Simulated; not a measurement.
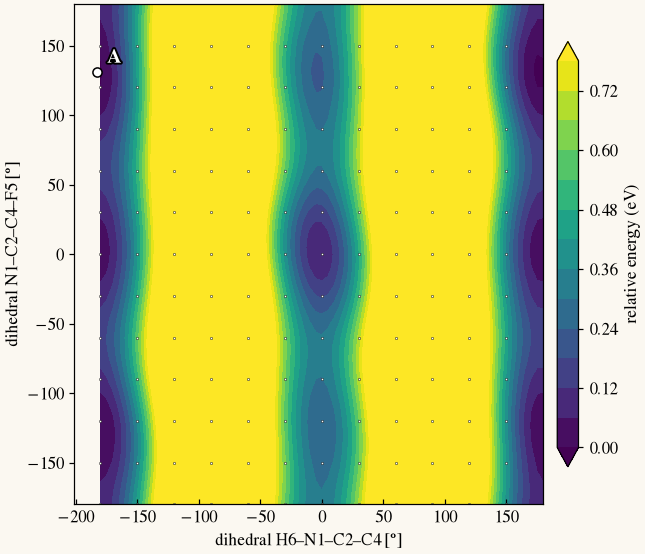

C₂H₃BrFN, SMILES N=C(Br)CF. 
- First axis: dihedral H6–N1–C2–C4. Second axis: dihedral N1–C2–C4–F5.
- Nothing is relaxed (all other coordinates rigid).
- Grid: 12 × 12 points.
- Points are written as (first, second).
- All energies are given in eV relative to the lowest grid point.
- The dihedral twists a double bond; near 90° a spin-restricted reference is unreliable.
- Level of theory: RHF/def2-TZVP.

The picture shows filled contours, dots at the grid points, one colour for all values above the top of the scale, the well A. Between grid points the surface is interpolated.

> Where is the minimum, and how stiff is the well along each coordinate? Take the well at A.

The interpolated minimum is at dihedral H6–N1–C2–C4 ≈ −183°, dihedral N1–C2–C4–F5 ≈ 131°. The curvatures there are about 2.7 eV/rad² and 0.48 eV/rad², with a cross term of about 0.13 eV/rad². Round the minimum the two coordinates are weakly coupled (coupling 0.12 in units of the two stiffnesses).

Cost: the run behind this (8 atoms in its input) took 38 min on one thread of Arm Neoverse N1. Command: `dft run input.yaml --threads 1 --pin off --max-ram 2560MiB --backend cpu --events-out ev --progress --plain --runs-dir out`. The host was shared, so the time is rough. The program was a development build.
